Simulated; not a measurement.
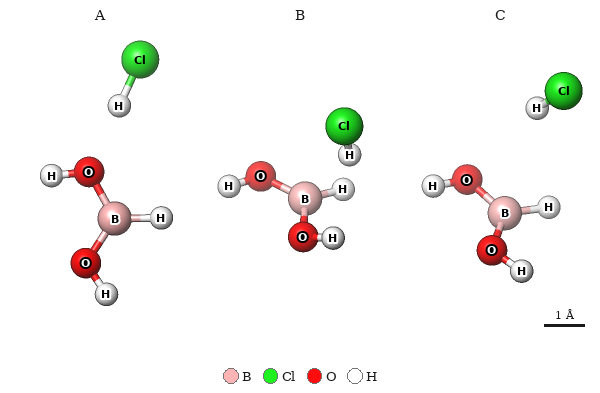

3 geometries from one relaxation of BH4O2Cl (started from a transition state, displaced along its imaginary mode), in shuffled order. The picture is a ball-and-stick view, seen from a free direction.

Theory: RKS PBE0-D4/def2-TZVP. Set-up: force threshold 0.005 eV/Å; at most 200 steps.

> Put them in the order of the run, from the start to the converged end.

B, C, A. They are steps 0, 17, 43, at +95.1 kJ/mol, +13.9 kJ/mol relative to the last. The largest move after the best rigid fit is that of the Cl atom, 2.08 Å. Largest moves by element: Cl 2.08 Å, H 1.89 Å, O 1.12 Å, B 0.72 Å. Among the contacts that change: B–Cl 2.514 → 4.123 Å, B–H 1.624 → 2.891 Å, B–O 1.400 → 1.356 Å, B–H 1.167 → 1.195 Å. Bond angles that change, for instance: O–B–H 114.6° → 118.1°, O–B–O 121.9° → 118.4°. Among other motions, groups turn about B–O by about 35°. Over 37 accepted moves (43 points after the start) the energy falls by 95.1 kJ/mol. The largest force component goes from 2.6 to 0.0024 eV/Å. The line search rejected the trial steps at points 6, 7, 10, 21, 27, 29 of the run, counted from 0.

Cost: the PBE0-D4/def2-TZVP run behind this (8 atoms in its input) took 96 s of wall time on 2 threads of Arm Neoverse V2. Launch command: `dft run in.yaml --threads 2 --pin off --events-out ev --progress --plain --max-ram 4352MiB`. The host was shared, and the program was a development build.
